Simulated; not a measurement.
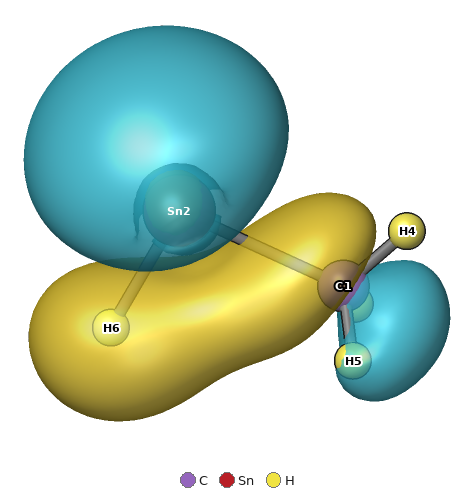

The picture shows: CH$_{4}$Sn (charge −1, doublet). The HOMO−1 (α) at ±0.08 Å⁻³ᐟ² (yellow and cyan are the two phases), seen at a tilt.

Geometry: B3LYP-D3(BJ)/def2-SVPD; core potentials replace the inner electrons of Sn; the highest occupied orbital lies above zero, a sign that basis and functional describe the outermost electron poorly.

Computed with an electronic-structure code, isolated molecule in a Gaussian basis; Kohn-Sham density functional theory, functional PBE0.

Input

```
crystal:
  periodic: [false, false, false]
  atoms:
    - {symbol: C, position_ang: [0.448857, -0.892014, 0.564839]}
    - {symbol: Sn, position_ang: [-0.480742, 0.816593, -0.681361]}
    - {symbol: H, position_ang: [0.087432, -1.877595, 0.224506]}
    - {symbol: H, position_ang: [1.548074, -0.878225, 0.468142]}
    - {symbol: H, position_ang: [0.197548, -0.788959, 1.634470]}
    - {symbol: H, position_ang: [-2.173349, 0.338971, -0.178506]}
basis:
  gaussian:
    orbitals: def2-TZVPD
total_charge: -1
magnetization:
  spin_polarized: true
  initial_magnetization: 1
hamiltonian:
  xc: {name: PBE0}
output:
  forces: true
  orbitals: {seedname: orbitals}
```

Command:

```sh
dft run input.yaml --threads 1 --pin off --max-ram 2610MiB --events-out events.jsonl --progress --plain --runs-dir runs
```

**What is the character of this orbital?**

By Hirshfeld shares it lies mainly on Sn2 (about 65 %), C1 (about 15 %) and H6 (about 15 %). Its energy is −0.99 eV.

Timing: the run behind this (6 atoms in its input) needed 4.2 s of wall time on one thread of Intel Xeon Platinum 8488C (Sapphire Rapids). The host was shared with other jobs. The program was a development build.
